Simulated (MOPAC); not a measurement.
# C3H3F3 (SMILES FCC=C(F)F) at PM6-D3

What is the vertical ionisation energy of C3H3F3 at PM6-D3? 

The results are computed with MOPAC 23.2.5.

13 further runs of the same task are left out: 13 set aside as unsound or not needed.

## 1. The structure to begin with

C3H3F3 has 9 atoms, charge 0, and is taken as a singlet. SMILES: `FCC=C(F)F`. Geometry: optimised at PM6-D3. This is a higher conformer, about 10 kJ/mol above the lowest found by a separate search.

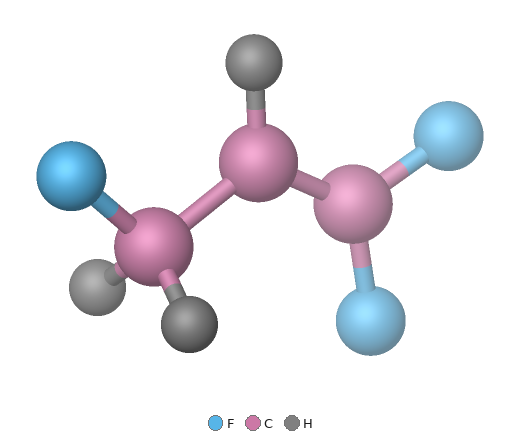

Viewed from a chosen angle; fluorine blue, carbon pink, hydrogen grey.

## 2. Vibrational wavenumbers at PM6-D3

input.mop reads:

```
PM6-D3 FORCE THERMO(298,398,100) AUX(PRECISION=6) T=10M THREADS=1
frequencies of C3H3F3
FCC=C(F)F
F      0.124346 +1    -2.254458 +1    -0.191538 +1
C      0.241941 +1    -0.959455 +1    -0.630575 +1
C     -0.417139 +1    -0.052290 +1     0.357914 +1
C     -0.468808 +1     1.267298 +1     0.204644 +1
F      0.024844 +1     1.976721 +1    -0.793711 +1
F     -1.028738 +1     2.132654 +1     1.028058 +1
H     -0.242137 +1    -0.915295 +1    -1.629378 +1
H      1.328891 +1    -0.753219 +1    -0.730150 +1
H     -0.867062 +1    -0.530716 +1     1.236369 +1
```

Launch:

```bash
$ mopac input.mop
```

input.out:

```text
MOPAC v23.2.5
PM6-D3 CALCULATION RESULTS
[...]
           Empirical Formula: C3 H3 F3  =     9 atoms
      MOLECULAR POINT GROUP   :   Cs
[...]
 DIPOLE           X         Y         Z       TOTAL
 POINT-CHG.    -0.020    -0.664     0.005     0.664
 HYBRID         0.241     0.209    -0.001     0.319
 SUM            0.221    -0.455     0.004     0.506
          GRADIENT NORM =   0.04582
[...]
          ZERO POINT ENERGY      34.854 KCAL/MOL
[...]
 FREQUENCY            26.63         F 1 -- C 2         +29.4% (999.0%)      0.0%
[...]
 FREQUENCY           169.48         C 3 -- C 4         +19.4% (256.0%)      0.0%
[...]
 FREQUENCY          2444.73         C 3 -- C 4         +45.5% ( 97.0%)    100.0%
[...]
 FREQUENCY          2641.09         C 2 -- H 8         +49.1% ( 72.3%)     98.2%
[...]
 FREQUENCY          2699.15         C 2 -- H 8         +48.4% ( 68.8%)     96.5%
[...]
 FREQUENCY          2744.71         C 3 -- H 9         +90.1% ( 98.4%)     99.1%
[...]
   TEMP. (K)   PARTITION FUNCTION   H.O.F.    ENTHALPY  HEAT CAPACITY ENTROPY
                                   KCAL/MOL   CAL/MOLE    CAL/K/MOL  CAL/K/MOL
 298.00  VIB.     0.3884D+02                  2070.5371    13.6091    14.2201
         ROT.     0.1747D+06                   888.2803     2.9808    26.9677
         INT.     0.6784D+07                  2958.8174    16.5899    41.1878
         TRA.     0.9101D+27                  1480.4672     4.9680    39.5957
         TOT.                     -137.471    4439.2846    21.5580    80.7835
 298.00  VIB.     0.3884D+02                  2070.5371    13.6091    14.2201
         ROT.     0.1747D+06                   888.2803     2.9808    26.9677
[...]
           FORCE CONSTANT IN CARTESIAN COORDINATES (Millidynes/A)
    ATOM   CHEMICAL       X               Y               Z
   NUMBER   SYMBOL  FORCE CONSTANT  FORCE CONSTANT  FORCE CONSTANT
      1       F        6.927418        0.727966        0.584086
      2       C        8.169657        7.329405        6.083731
      3       C       22.158923        8.587734        2.053922
      4       C       24.615715       10.167714        1.516698
      5       F        5.136464        4.063529        0.240728
      6       F        1.888197        7.347347        0.239914
      7       H        1.057682        1.546349        2.782166
      8       H        1.064146        1.553358        2.768693
      9       H        2.543806        2.483619        0.333231
[...]
 * JOB ENDED NORMALLY *
[...]
```

It took 0.12 s on 1 thread of Intel Xeon 6975P-C (Granite Rapids), shared host.

## 3. The doublet cation: a single-point energy at PM6-D3

c3h3f3.mop reads:

```
PM6-D3 CHARGE=1 1SCF UHF DISP THREADS=1 AUX(PRECISION=6)
job C3H3F3

F 0.124346 1 -2.254458 1 -0.191538 1
C 0.241941 1 -0.959455 1 -0.630575 1
C -0.417139 1 -0.052290 1 0.357914 1
C -0.468808 1 1.267298 1 0.204644 1
F 0.024844 1 1.976721 1 -0.793711 1
F -1.028738 1 2.132654 1 1.028058 1
H -0.242137 1 -0.915295 1 -1.629378 1
H 1.328891 1 -0.753219 1 -0.730150 1
H -0.867062 1 -0.530716 1 1.236369 1
```

Launch:

```bash
$ mopac c3h3f3.mop
```

c3h3f3.out:

```text
MOPAC v23.2.5
PM6-D3 CALCULATION RESULTS
[...]
           Empirical Formula: C3 H3 F3  =     9 atoms
      MOLECULAR POINT GROUP   :   Cs
[...]
     SCF FIELD WAS ACHIEVED
[...]
                              SUM =        101.34366 KCAL/MOL = FINAL HEAT OF FORMATION
          TOTAL ENERGY            =      -1810.82666 EV
          ELECTRONIC ENERGY       =      -4864.05033 EV
          CORE-CORE REPULSION     =       3053.22367 EV
          COSMO AREA              =        114.63 SQUARE ANGSTROMS
          COSMO VOLUME            =         99.08 CUBIC ANGSTROMS
          IONIZATION POTENTIAL    =         17.828891 EV
          ALPHA SOMO LUMO (EV)    =        -17.829 -7.608
          BETA  SOMO LUMO (EV)    =        -19.178 -9.937
          NO. OF ALPHA ELECTRONS  =         18
          NO. OF BETA  ELECTRONS  =         17
          MOLECULAR WEIGHT        =         96.0519         POINT GROUP:  Cs
[...]
                             CARTESIAN COORDINATES
   1    F        0.124346000    -2.254458000    -0.191538000
   2    C        0.241941000    -0.959455000    -0.630575000
   3    C       -0.417139000    -0.052290000     0.357914000
   4    C       -0.468808000     1.267298000     0.204644000
   5    F        0.024844000     1.976721000    -0.793711000
   6    F       -1.028738000     2.132654000     1.028058000
   7    H       -0.242137000    -0.915295000    -1.629378000
   8    H        1.328891000    -0.753219000    -0.730150000
   9    H       -0.867062000    -0.530716000     1.236369000
           Empirical Formula: C3 H3 F3  =     9 atoms
      MOLECULAR POINT GROUP   :   Cs
[...]
              NET ATOMIC CHARGES AND DIPOLE CONTRIBUTIONS
  ATOM NO.   TYPE          CHARGE      No. of ELECS.   s-Pop       p-Pop
    1          F          -0.053280        7.0533     1.97607     5.07721
    2          C          -0.141403        4.1414     1.13153     3.00987
    3          C          -0.036951        4.0370     1.16841     2.86854
    4          C           0.472606        3.5274     1.18344     2.34396
    5          F           0.009286        6.9907     1.97253     5.01819
    6          F           0.023485        6.9765     1.97271     5.00380
    7          H           0.233314        0.7667     0.76669
    8          H           0.233442        0.7666     0.76656
    9          H           0.259499        0.7405     0.74050
 DIPOLE           X         Y         Z       TOTAL
 POINT-CHG.     0.048     0.107    -0.088     0.146
 HYBRID        -0.134     0.376     0.165     0.432
 SUM           -0.086     0.482     0.077     0.496
[...]
                    (S**2)  =    0.751863
[...]
 * JOB ENDED NORMALLY *
[...]
```

Wall time 0.04 s (1 thread of Intel Xeon 6975P-C (Granite Rapids), shared host).

## 4. What came out

At PM6-D3:

| quantity | value |
| --- | --- |
| run 2, PM6-D3: heat of formation | -137.5 kcal/mol |
| run 2, PM6-D3: lowest harmonic wavenumber | 27 cm⁻¹ |
| run 2, PM6-D3: highest harmonic wavenumber | 2745 cm⁻¹ |
| run 2, PM6-D3: zero-point energy | 145.8 kJ/mol |
| doublet cation: total energy | -66.54665 Eh |
| doublet cation: HOMO energy (over α and β) | -17.83 eV |
| doublet cation: LUMO energy (over α and β) | -9.94 eV |
| doublet cation: dispersion energy | -5.99 kJ/mol |
| doublet cation: heat of formation | 101.3 kcal/mol |
| doublet cation: ⟨S²⟩ | 0.752 |
| vertical ionisation energy (to the doublet cation) | 10.356 eV |

Removing an electron at fixed nuclei costs 10.36 eV (239 kcal/mol). All 21 modes (run 2, PM6-D3) are real, though the softest (27 cm⁻¹) is within numerical noise.
